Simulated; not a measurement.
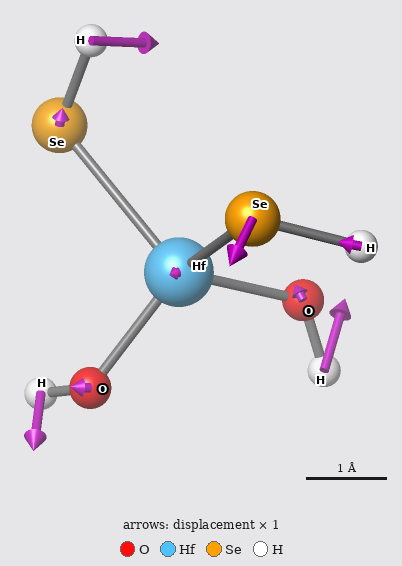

This is a relaxation of HfH₄Se₂O₂. The starting structure is drawn; purple arrows show the displacements, at their true length. The two geometries are superimposed by the best rigid fit.

A ball-and-stick model, seen at a tilt.

The start comes from GFN2-xTB.

Level of theory: RKS PBE0-D4/def2-TZVP. Settings: force threshold 0.005 eV/Å; at most 150 steps.

> Which element moves most?

Hydrogen: up to 1.08 Å, against 0.74 Å for selenium.

> Describe the change and its energy.

An H atom moves most after the best rigid fit: 1.08 Å. Largest moves by element: H 1.08 Å, Se 0.74 Å, O 0.27 Å, Hf 0.14 Å. Near-neighbour distances that change, for instance: Hf–Se 2.488 → 2.599 Å, H–Se 1.424 → 1.471 Å, Hf–O 1.857 → 1.903 Å, H–O 0.963 → 0.952 Å. Among the angles between lasting bonds that change: Hf–O–H 122.5° → 166.9°, Hf–O–H 122.9° → 164.5°, O–Hf–Se 123.0° → 108.8°. Among other motions, groups turn about Hf–Se by about 45°, Hf–Se by about 30°. The energy falls by 85.3 kJ/mol in 17 accepted moves (19 points after the start). Largest force component: 2.3 eV/Å at the start, 0.0023 eV/Å at the end. The line search rejected the trial steps at points 7, 13 of the run, counted from 0.

A run of the PBE0-D4/def2-TZVP relaxation behind this (9 atoms in its input) took 1.8 min (wall time) on 4 threads of Arm Neoverse V2. Launch command: `dft run in.yaml --threads 4 --pin off --events-out ev --progress --plain --max-ram 10444MiB`. The host was shared, so the time is rough. The program was a development build.
